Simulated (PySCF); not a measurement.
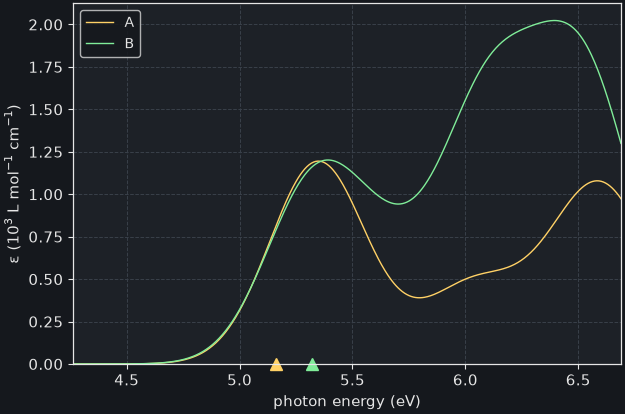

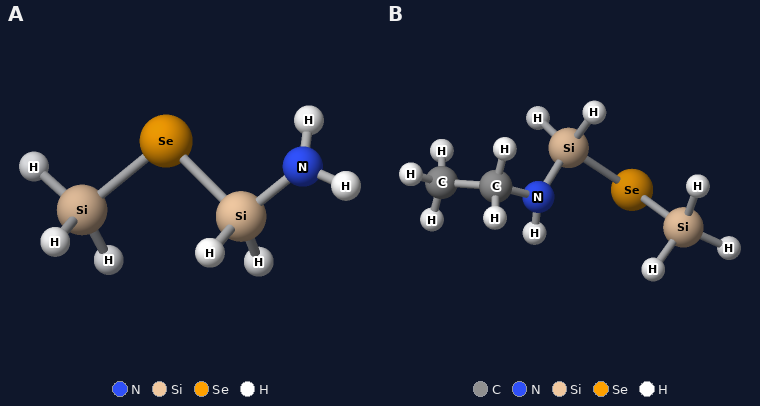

Related molecules: A is Si₂NH₇Se, SMILES N[SiH2][Se][SiH3]; B is C₂H₁₁NSeSi₂, SMILES CCN[SiH2][Se][SiH3]. Vertical TDDFT absorption, PBE0/def2-SVPD in PySCF, at a GFN2-xTB geometry (no frequency check); Gaussians of 1/e half-width 0.30 eV, triangles mark S1, and the range ends where the computed states of one molecule run out.

### How does the lowest singlet move?

A: 5.16 eV (f = 0.000, mainly HOMO → LUMO (96 %)); B: 5.32 eV (f = 0.019, mainly HOMO → LUMO (96 %)). From A to B it shifts 0.16 eV to the blue.

### And the brightest state of each within the range drawn?

A: S2 at 5.35 eV, f = 0.02; B: S5 at 6.10 eV, f = 0.02.

Limits of at least one run: core orbitals are frozen in the response; one conformer of a flexible molecule; spin-orbit coupling is left out, and with Se it can shift these levels and split any degenerate set; the tight-binding geometry is rougher than a DFT one and adds to the error.

Cost: of two timed runs behind this (TDDFT PBE0/def2-SVPD; inputs of 11 to 17 atoms), the shorter took 30 s of wall time and the longer 86 s, on one thread of Arm Neoverse N1. The hosts were shared, so the times are rough.
